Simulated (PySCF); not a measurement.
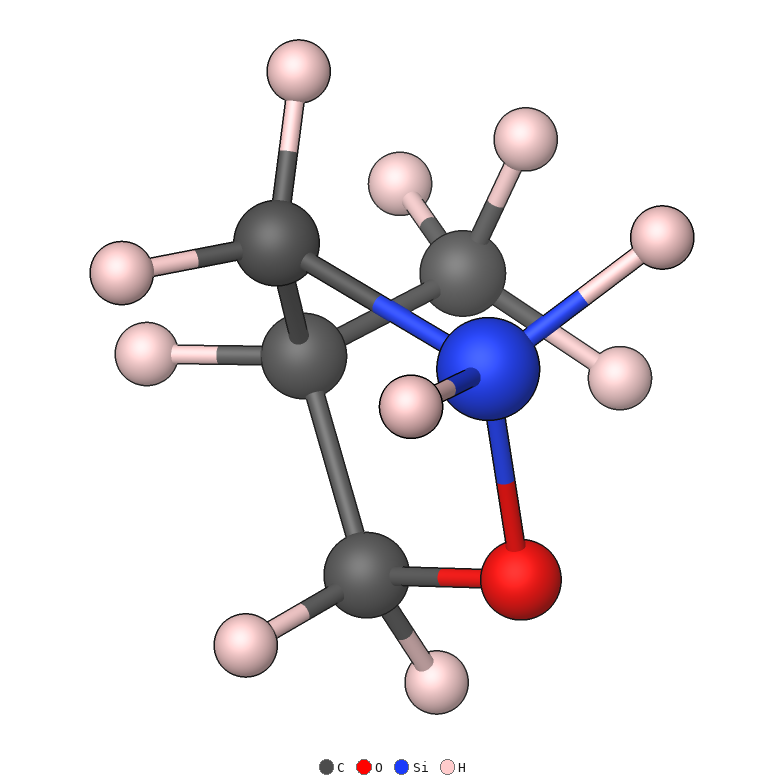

Geometry: a frame of a GFN2-xTB molecular-dynamics simulation, not a minimum.

Identify the structure.

It has 16 atoms: 4 carbon, 10 hydrogen, 1 oxygen and 1 silicon (C₄H₁₀OSi). Its SMILES string is `C[C@H]1CO[SiH2]C1`. Independent rings (smallest set): 1 of 5 members. Among its groups: Si–H bond, Si–O bond. Coordination, clear cases only: 2 C tetrahedral; 1 O bent; 1 Si tetrahedral.

The PBE0/pcSseg-1 NMR shielding run behind this (16 atoms in its input) needed 46 s of wall time on one thread (processor not recorded).
